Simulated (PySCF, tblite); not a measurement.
# C₄H₈BF₃OP₂: geometry, infrared bands and NMR shifts

What infrared bands and NMR shifts should C₄H₈BF₃OP₂ (`CP(C#C[PH2+][B-](F)(F)F)CO`) show?

Computed with tblite 0.8.0 and PySCF 2.14.0, with density-fitted response routines of our own, on a single molecule in the gas phase. Atoms are numbered from 0 throughout.

### 1 Starting geometry

19 atoms, charge 0, multiplicity 1; geometry from: force field or distance geometry start.

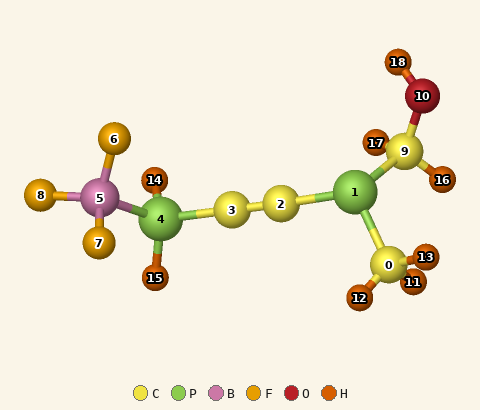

As it starts; carbon yellow, phosphorus green, boron pink, fluorine amber, oxygen red, hydrogen orange, atoms numbered.

### 2 Optimising the geometry with GFN2-xTB

Job settings and geometry (Å):

```
{"job": {"kind": "relax", "xc": "GFN2-xTB", "basis": "xTB"}, "charge": 0, "multiplicity": 1}
C     -2.506600    -1.721400    -0.778200
P     -1.728200    -0.060800    -0.870100
C     -0.031000    -0.123300    -0.198000
C      1.095600    -0.132600     0.244600
P      2.739400    -0.141200     0.921900
B      4.005500    -0.066800    -0.467000
F      3.642200     1.048600    -1.331200
F      3.949300    -1.328200    -1.164700
F      5.371300     0.146300     0.039000
C     -2.742400     1.179400     0.100400
O     -3.176300     2.228100    -0.698400
H     -2.989500    -1.812800     0.244900
H     -1.892000    -2.569700    -1.028700
H     -3.388100    -1.763200    -1.487400
H      2.951900     1.002200     1.732500
H      2.896600    -1.249700     1.775500
H     -3.558600     0.700600     0.683700
H     -2.043200     1.617300     0.858200
H     -2.605700     3.056400    -0.569300
```

Command:

```
$ OMP_NUM_THREADS=1 python probes_run.py task.json out
```

This one command runs all jobs of the session in turn.

The program printed:

```text
step      E/eV     max force
  0   -1011.51337    3.453
  1   -1012.09237    2.987
  2   -1012.30342    4.241
  3   -1012.51743    1.108
  4   -1012.59401    1.019
  5   -1012.74243    0.697
  6   -1012.80699    0.806
  7   -1012.88849    0.729
  8   -1012.94490    0.619
  9   -1012.98628    0.551
 10   -1013.01528    0.436
 11   -1013.03508    0.448
 12   -1013.04841    0.289
 13   -1013.05682    0.231
 14   -1013.06373    0.207
 15   -1013.07128    0.211
 16   -1013.07810    0.188
 17   -1013.08275    0.161
 18   -1013.08605    0.150
 19   -1013.09004    0.175
 20   -1013.09539    0.201
 21   -1013.10069    0.163
 22   -1013.10484    0.141
 23   -1013.10830    0.118
 24   -1013.11187    0.152
 25   -1013.11552    0.156
 26   -1013.11829    0.185
 27   -1013.11947    0.273
 28   -1013.12157    0.109
 29   -1013.12360    0.112
 30   -1013.12617    0.154
 31   -1013.12797    0.109
 32   -1013.12928    0.105
 33   -1013.13052    0.107
 34   -1013.13196    0.086
 35   -1013.13303    0.085
 36   -1013.13401    0.083
 37   -1013.13528    0.106
 38   -1013.13708    0.136
 39   -1013.13906    0.132
 40   -1013.14060    0.103
 41   -1013.14158    0.077
 42   -1013.14240    0.084
 43   -1013.14355    0.096
 44   -1013.14514    0.141
 45   -1013.14689    0.158
 46   -1013.14839    0.120
 47   -1013.14965    0.080
 48   -1013.15060    0.081
 49   -1013.15136    0.079
 50   -1013.15202    0.052
 51   -1013.15254    0.038
 52   -1013.15295    0.060
 53   -1013.15325    0.075
 54   -1013.15356    0.064
 55   -1013.15399    0.037
 56   -1013.15434    0.045
 57   -1013.15462    0.043
 58   -1013.15484    0.041
 59   -1013.15509    0.037
 60   -1013.15540    0.048
 61   -1013.15573    0.063
 62   -1013.15598    0.050
 63   -1013.15614    0.028
 64   -1013.15628    0.040
 65   -1013.15645    0.039
 66   -1013.15660    0.037
 67   -1013.15670    0.026
 68   -1013.15675    0.023
 69   -1013.15680    0.022
 70   -1013.15685    0.026
 71   -1013.15691    0.024
 72   -1013.15696    0.015
 73   -1013.15700    0.015
 74   -1013.15703    0.017
 75   -1013.15708    0.021
 76   -1013.15712    0.016
 77   -1013.15716    0.019
 78   -1013.15722    0.021
 79   -1013.15730    0.036
 80   -1013.15744    0.051
 81   -1013.15764    0.050
 82   -1013.15788    0.032
 83   -1013.15810    0.032
 84   -1013.15830    0.049
 85   -1013.15853    0.071
 86   -1013.15880    0.069
 87   -1013.15902    0.038
 88   -1013.15918    0.024
 89   -1013.15930    0.029
 90   -1013.15950    0.050
 91   -1013.15980    0.058
 92   -1013.16025    0.061
 93   -1013.16075    0.056
 94   -1013.16127    0.056
 95   -1013.16172    0.083
 96   -1013.16250    0.142
 97   -1013.16345    0.101
 98   -1013.16547    0.096
 99   -1013.16629    0.112
100   -1013.16767    0.109
101   -1013.17012    0.169
102   -1013.17213    0.150
103   -1013.17194    0.338
104   -1013.17512    0.141
105   -1013.17631    0.167
106   -1013.17860    0.131
107   -1013.17977    0.170
108   -1013.18108    0.129
109   -1013.18252    0.075
110   -1013.18369    0.082
111   -1013.18517    0.340
112   -1013.18688    0.256
113   -1013.18990    0.365
114   -1013.19195    0.239
115   -1013.19521    0.409
116   -1013.19805    0.173
117   -1013.20048    0.255
118   -1013.20396    0.331
119   -1013.20750    0.172
120   -1013.21215    0.183
121   -1013.21397    0.153
122   -1013.21629    0.204
123   -1013.21732    0.194
124   -1013.21957    0.147
125   -1013.22101    0.075
126   -1013.22274    0.072
127   -1013.22429    0.097
128   -1013.22596    0.163
129   -1013.22730    0.083
130   -1013.22807    0.113
131   -1013.22839    0.072
132   -1013.22875    0.051
133   -1013.22905    0.045
134   -1013.22944    0.053
135   -1013.22980    0.052
136   -1013.23025    0.049
137   -1013.23072    0.050
138   -1013.23127    0.069
139   -1013.23181    0.061
140   -1013.23223    0.055
141   -1013.23249    0.046
142   -1013.23266    0.048
143   -1013.23283    0.049
144   -1013.23298    0.044
145   -1013.23321    0.024
146   -1013.23335    0.030
147   -1013.23355    0.037
148   -1013.23377    0.047
149   -1013.23400    0.038
150   -1013.23418    0.025
151   -1013.23434    0.033
152   -1013.23449    0.032
153   -1013.23466    0.030
154   -1013.23481    0.031
155   -1013.23493    0.027
156   -1013.23502    0.022
157   -1013.23508    0.018
158   -1013.23512    0.017
159   -1013.23515    0.016
160   -1013.23517    0.013
161   -1013.23519    0.013
162   -1013.23521    0.008
```

Step by step: (not every step is listed)

```csv
step,energy from step 0 (eV),largest force (eV/Å)
0,0.0000,3.4527
1,-0.5790,2.9871
2,-0.7900,4.2405
3,-1.0041,1.1076
4,-1.0806,1.0192
5,-1.2291,0.6965
6,-1.2936,0.8056
7,-1.3751,0.7292
8,-1.4315,0.6192
22,-1.5915,0.1412
36,-1.6206,0.0826
50,-1.6386,0.0519
64,-1.6429,0.0404
78,-1.6439,0.0214
92,-1.6469,0.0610
106,-1.6652,0.1305
120,-1.6988,0.1835
134,-1.7161,0.0531
148,-1.7204,0.0466
157,-1.7217,0.0177
158,-1.7218,0.0171
159,-1.7218,0.0164
160,-1.7218,0.0135
161,-1.7218,0.0131
162,-1.7218,0.0084
```

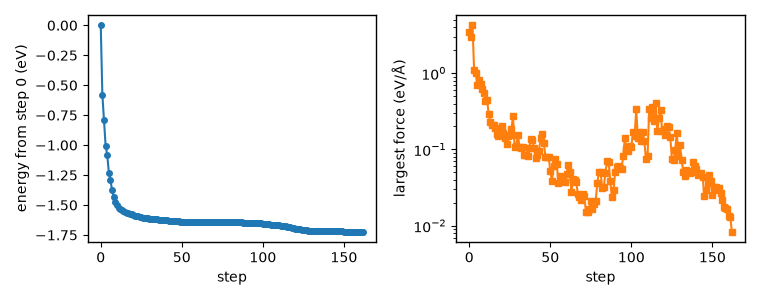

Energy and largest force along the relaxation.

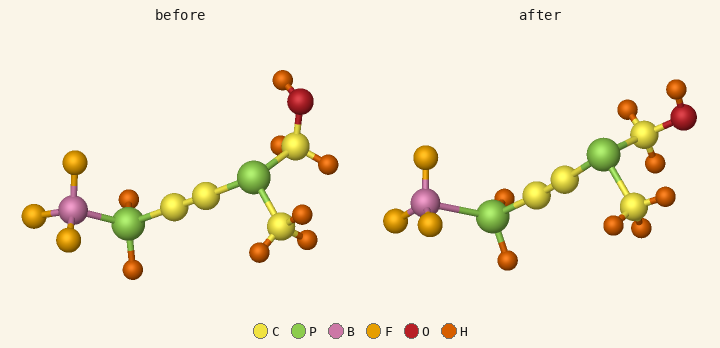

Before and after, at one scale.

Close pairs (by a distance rule), those that changed most:

```csv
bond,before (Å),after (Å),change (Å)
P4–B5,1.881,2.231,+0.350
B5–F8,1.472,1.338,-0.134
B5–F6,1.457,1.340,-0.117
B5–F7,1.443,1.340,-0.102
P1–C2,1.827,1.768,-0.059
O10–H18,1.014,0.964,-0.050
C0–H11,1.135,1.089,-0.046
C0–H13,1.132,1.089,-0.043
```

The next job starts from the end point, and lists it.

### 3 Vibrational analysis with GFN2-xTB

Job settings and geometry (Å):

```
{"job": {"kind": "ir", "xc": "GFN2-xTB", "basis": "xTB"}, "charge": 0, "multiplicity": 1}
C     -2.333393    -1.386198    -0.783501
P     -1.560289     0.246288    -1.192826
C     -0.060817     0.038614    -0.279656
C      0.997486    -0.069428     0.300980
P      2.588973    -0.221192     1.000491
B      4.171305    -0.181792    -0.571679
F      3.956003     1.020383    -1.122945
F      3.812758    -1.237895    -1.315212
F      5.316623    -0.312169     0.107558
C     -2.430309     1.283137     0.123398
O     -3.770042     1.490481    -0.243963
H     -2.219814    -1.625910     0.272627
H     -1.872607    -2.164802    -1.388446
H     -3.392099    -1.327543    -1.031901
H      2.519843     0.742559     1.999216
H      2.409921    -1.338252     1.807780
H     -2.448862     0.749685     1.078294
H     -1.890001     2.230035     0.258336
H     -3.804481     2.073249    -1.010849
```

The program printed:

```text
mode    cm-1     km/mol
  1     -12.1      2.24
  2      13.1      0.23
  3      22.3      2.44
  4      57.2      0.02
  5      62.3      2.62
  6      64.7      2.65
  7      97.9      3.37
  8     134.7      1.27
  9     155.8      5.75
 10     176.0     47.74
 11     195.8      6.32
 12     225.1     13.06
 13     260.3     24.08
 14     282.0      5.70
 15     285.8     10.63
 16     331.0      7.18
 17     340.4     37.81
 18     368.2    140.11
 19     398.0     11.94
 20     406.2     18.32
 21     469.7    393.06
 22     483.9    238.55
 23     679.9      3.58
 24     730.0     26.17
 25     762.4    224.51
 26     792.1      9.77
 27     812.2     13.39
 28     837.5     37.14
 29     873.1      5.49
 30     901.0     40.51
 31     915.5     38.52
 32    1061.3     62.48
 33    1064.7    129.88
 34    1106.5     10.85
 35    1177.7    374.37
 36    1184.8    377.24
 37    1244.8     25.74
 38    1304.7    105.27
 39    1315.4      4.82
 40    1430.1      3.11
 41    1438.8      3.60
 42    1443.0      4.44
 43    2213.2     49.90
 44    2297.2     85.50
 45    2328.6    146.08
 46    2878.0     27.10
 47    2944.0      9.18
 48    3001.3      3.89
 49    3016.2      4.11
 50    3021.7      5.96
 51    3540.2     18.76
```

The strongest bands and the atoms that carry them (share of the mass-weighted mode):

```csv
cm⁻¹,km/mol,atoms
368,140.1,"H18 52 %, O10 10 %"
470,393.1,"B5 38 %, P1 21 %, P4 11 %"
484,238.6,"P1 31 %, B5 23 %, P4 21 %"
762,224.5,"F8 23 %, F7 21 %, F6 21 %, H15 11 %"
1065,129.9,"O10 40 %, C9 40 %, H16 11 %"
1178,374.4,"B5 73 %, F7 15 %, F6 12 %"
1185,377.2,"B5 73 %, F8 18 %"
2329,146.1,"H14 50 %, H15 46 %"
```

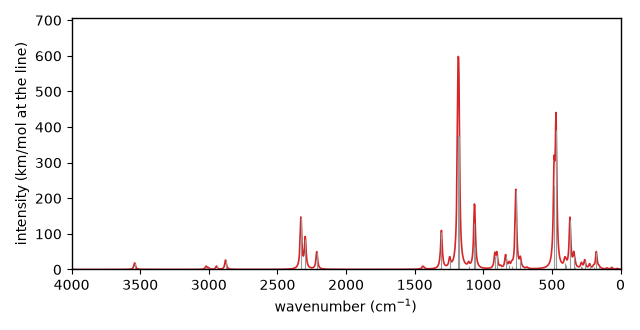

The infrared spectrum from these modes, unscaled. Lines are broadened to a width of 14 cm⁻¹ (Lorentzian).

### 4 Shielding tensors: PBE0/pcSseg-1

Same as in step 3 but for these lines:

```diff
@@ -1,2 +1,2 @@
-{"job": {"kind": "ir", "xc": "GFN2-xTB", "basis": "xTB"}, "charge": 0, "multiplicity": 1}
+{"job": {"kind": "nmr", "xc": "PBE0", "basis": "pcSseg-1"}, "charge": 0, "multiplicity": 1}
 C     -2.333393    -1.386198    -0.783501
```

Level: GIAO PBE0/pcSseg-1 NMR shielding, non-relativistic, gas phase.

The program printed:

```text
coarse grid: 17984 points
cycle   1  E = -1238.4506992278  dE =  1.361e+00  |g| = 1.026e+00  |ddm| = 4.298e+00
cycle   2  E = -1238.2919714162  dE =  1.587e-01  |g| = 1.439e+00  |ddm| = 2.246e+00
cycle   3  E = -1238.6334271813  dE = -3.415e-01  |g| = 1.064e-01  |ddm| = 1.367e+00
cycle   4  E = -1238.6339563064  dE = -5.291e-04  |g| = 9.237e-02  |ddm| = 1.428e-01
cycle   5  E = -1238.6359070495  dE = -1.951e-03  |g| = 2.508e-02  |ddm| = 8.191e-02
cycle   6  E = -1238.6360545080  dE = -1.475e-04  |g| = 6.744e-03  |ddm| = 2.749e-02
cycle   7  E = -1238.6360637037  dE = -9.196e-06  |g| = 1.323e-03  |ddm| = 6.743e-03
final grid: 168888 points
cycle   8  E = -1238.7249560119  dE = -6.599e-05  |g| = 1.085e-02  |ddm| = 4.106e-02
cycle   9  E = -1238.7249376595  dE =  1.835e-05  |g| = 1.468e-02  |ddm| = 1.829e-02
cycle  10  E = -1238.7249783710  dE = -4.071e-05  |g| = 1.395e-03  |ddm| = 1.098e-02
cycle  11  E = -1238.7249787147  dE = -3.437e-07  |g| = 6.153e-04  |ddm| = 1.439e-03
cycle  12  E = -1238.7249787955  dE = -8.077e-08  |g| = 2.518e-04  |ddm| = 6.155e-04
cycle  13  E = -1238.7249788101  dE = -1.459e-08  |g| = 4.033e-05  |ddm| = 2.130e-04
cycle  14  E = -1238.7249788105  dE = -3.538e-10  |g| = 8.682e-06  |ddm| = 4.597e-05
converged SCF energy = -1238.7249788105

GIAO shielding tensors (ppm)
atom      isotropic    diamagn.    paramagn.     s11        s22        s33       span
  0 C      171.983     254.188     -82.205    161.848    164.638    189.462     27.614
  1 P      410.207     969.503    -559.296    336.182    418.855    475.585    139.403
  2 C       65.740     277.283    -211.543    -43.444    -28.805    269.468    312.912
  3 C       97.575     282.228    -184.653     17.542     27.895    247.287    229.745
  4 P      491.139     972.319    -481.179    455.749    470.823    546.845     91.096
  5 B       98.085     187.257     -89.172     86.847    103.290    104.120     17.273
  6 F      293.475     470.991    -177.517    214.975    304.090    361.359    146.385
  7 F      293.084     471.163    -178.079    214.577    303.242    361.432    146.855
  8 F      299.406     459.680    -160.274    223.697    310.162    364.361    140.664
  9 C      113.419     253.079    -139.660     78.927    110.846    150.484     71.557
 10 O      307.687     382.305     -74.619    254.704    297.162    371.194    116.491
 11 H       30.312      32.891      -2.579     26.311     28.761     35.863      9.553
 12 H       30.087      31.026      -0.939     25.874     27.478     36.908     11.033
 13 H       30.106      29.137       0.969     25.227     27.841     37.249     12.022
 14 H       27.199      30.883      -3.685     22.077     25.939     33.581     11.504
 15 H       27.190      30.953      -3.763     22.001     25.916     33.654     11.653
 16 H       27.557      32.485      -4.928     22.958     29.236     30.478      7.520
 17 H       27.115      33.168      -6.053     22.099     28.770     30.476      8.377
 18 H       31.603      30.277       1.326     22.569     29.010     43.231     20.663
```

It took 3.6 min on 1 thread, shared host.

Shifts follow as δ = σ(reference) − σ, with reference shieldings (ppm) from runs at the same level and on the same kind of geometry: 1H TMS 31.72, 13C TMS 186.9, 19F CFCl3 170.9, 17O H2O 336.1, 31P H3PO4 318.4, 11B BF3·OEt2 100.1. The references are single molecules in the gas phase, so shifts against H2O, NH3, PH3, H3PO4 or CFCl3 are not on the usual liquid scales and can be off by tens of ppm. Atoms listed in one row are averaged.

```csv
atoms,environment,σ (ppm),δ (ppm),δ scaled to CDCl3
C2,alkyne carbon,65.7,121.2,116.4
C3,alkyne carbon,97.6,89.4,85.3
C9,sp3 CH2 bonded to O and P,113.4,73.5,69.8
C0,methyl carbon bonded to P,172.0,14.9,12.7
"H14, H15","hydrogen on a phosphorus bonded to C, B",27.19,4.52,–
"H16, H17",hydrogen on an sp3 CH2 bonded to O and P,27.34,4.38,4.24
"H11, H12, H13",hydrogen on a methyl carbon bonded to P,30.17,1.55,1.57
H18,hydrogen on an alcohol oxygen,31.60,0.11,–
P1,phosphorus bonded to 3 C,410.2,-91.8,–
P4,"phosphorus bonded to C, B, 2 H",491.1,-172.8,–
B5,"boron bonded to 3 F, P",98.1,2.0,–
"F6, F7, F8",fluorine bonded to B,295.3,-124.4,–
O10,alcohol oxygen,307.7,28.4,–
```

The scaled column applies a straight-line fit of computed shieldings to shifts measured in CDCl3, and one for carbons that bear F (root-mean-square error 0.16 ppm for H, 1.9 ppm for C).

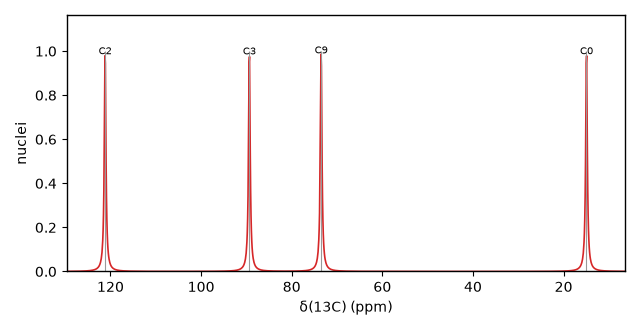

13C lines at the computed shifts, without couplings. Lines are broadened to a width of 0.42 ppm (Lorentzian).

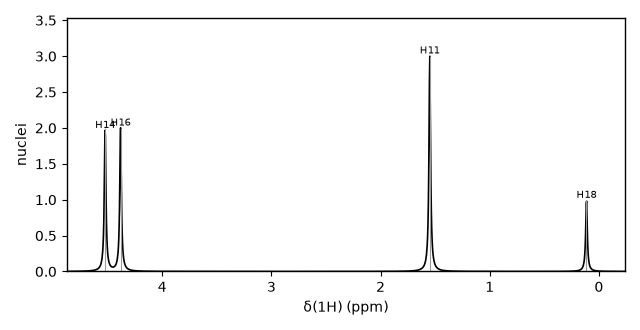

1H lines at the computed shifts, without couplings. Lines are broadened to a width of 0.02 ppm (Lorentzian).

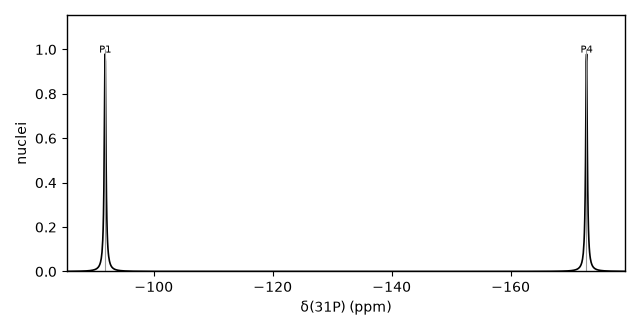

31P lines at the computed shifts, without couplings. Lines are broadened to a width of 0.32 ppm (Lorentzian).

Charges from the same density, by scheme (e):

```csv
atoms,Mulliken,IAO,Hirshfeld,ESP fit
C0,-0.46,-0.60,-0.16,-0.18
P1,0.41,0.55,0.19,-0.16
C2,-0.22,-0.23,-0.08,0.20
C3,-0.40,-0.31,-0.11,-0.38
P4,0.14,0.55,0.30,0.30
B5,0.86,0.72,0.23,0.73
"F6, F7, F8",-0.33,-0.37,-0.19,-0.34
C9,-0.10,-0.21,-0.04,0.11
O10,-0.45,-0.54,-0.22,-0.57
```

ESP fit charges:

C0 -0.18; P1 -0.16; C2 0.20; C3 -0.38; P4 0.30; B5 0.73; F6 -0.33; F7 -0.33; F8 -0.36; C9 0.11; O10 -0.57; H11 0.06; H12 0.11; H13 0.12; H14 0.06; H15 0.06; H16 0.10; H17 0.06; H18 0.42

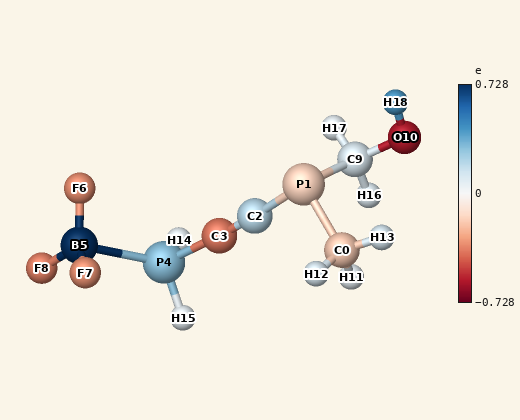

ESP fit charges, as colours on the atoms.

Mayer bond orders: C0–P1 1.00, P1–C2 0.88, C2–C3 2.85, C3–P4 0.92, P4–B5 0.29, B5–F6 1.02, B5–F7 1.02, B5–F8 1.03, P1–C9 0.93, C9–O10 0.93.

Orbitals, density, ELF and potential are computed afterwards from the orbital file.

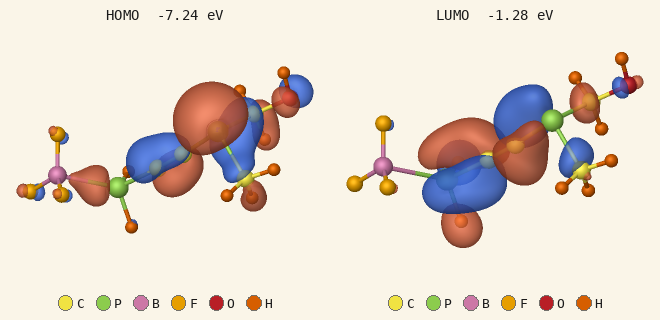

PBE0/pcSseg-1 orbitals near the gap, drawn at the value that encloses 70 % of each; the two colours are the two signs.

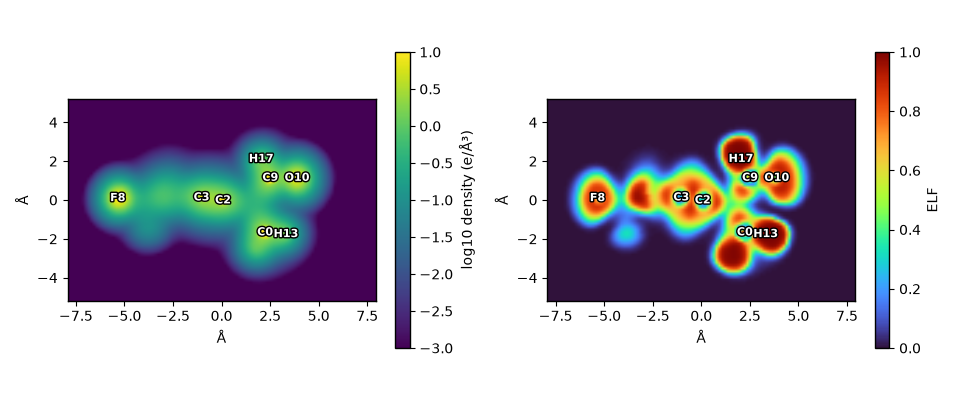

Density (left) and ELF (right) in a plane through or near 8 of the atoms.

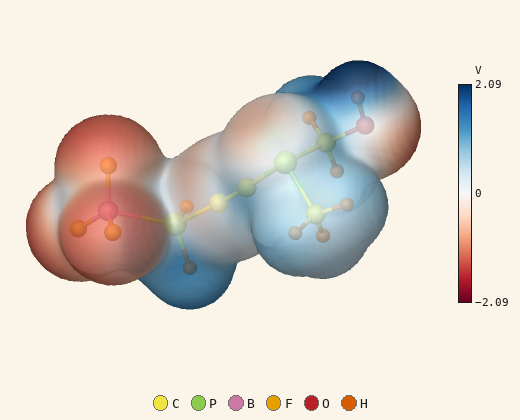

The potential that a unit positive charge feels on the 0.002 e/bohr³ surface, from -1.29 V near F6 to 2.09 V near H18.

### 5 Summary of results

```
                                                                 quantity                        value
                                strongest single infrared mode (GFN2-xTB)         470 cm⁻¹, 393 km/mol
                                             zero-point energy (GFN2-xTB)                73.1 kcal/mol
                                   13C shifts against TMS (PBE0/pcSseg-1)  121.2, 89.4, 73.5, 14.9 ppm
   1H shifts against TMS (PBE0/pcSseg-1, means over atoms taken as alike)   4.52, 4.38, 1.55, 0.11 ppm
                                 31P shifts against H3PO4 (PBE0/pcSseg-1)            -91.8, -172.8 ppm
                              11B shifts against BF3·OEt2 (PBE0/pcSseg-1)                      2.0 ppm
19F shifts against CFCl3 (PBE0/pcSseg-1, means over atoms taken as alike)                   -124.4 ppm
                                   17O shifts against H2O (PBE0/pcSseg-1)                     28.4 ppm
                                    surface potential, least and greatest           -1.29 V and 2.09 V
```

What this shows: Relaxing lowered the energy by 1.722 eV in 162 steps; the close pair that moved most is P4–B5, from 1.881 to 2.231 Å. The lowest mode is slightly imaginary (12i cm⁻¹), a soft motion within the noise of the Hessian, so the minimum is not strictly shown. The strongest single mode, at 470 cm⁻¹, is spread over many atoms; the largest shares are those of B5, P1. Unscaled tight-binding wavenumbers are off by several per cent, some by more. Its intensities can rank the bands wrongly. At PBE0/pcSseg-1: Shielding is most anisotropic at C2 (span 313 ppm, paramagnetic term -212 ppm). By nearest atom (PBE0/pcSseg-1), the HOMO sits on P1 42 %; C3 15 % and the LUMO on C2, C3 about 24 % each; P4 12 %.
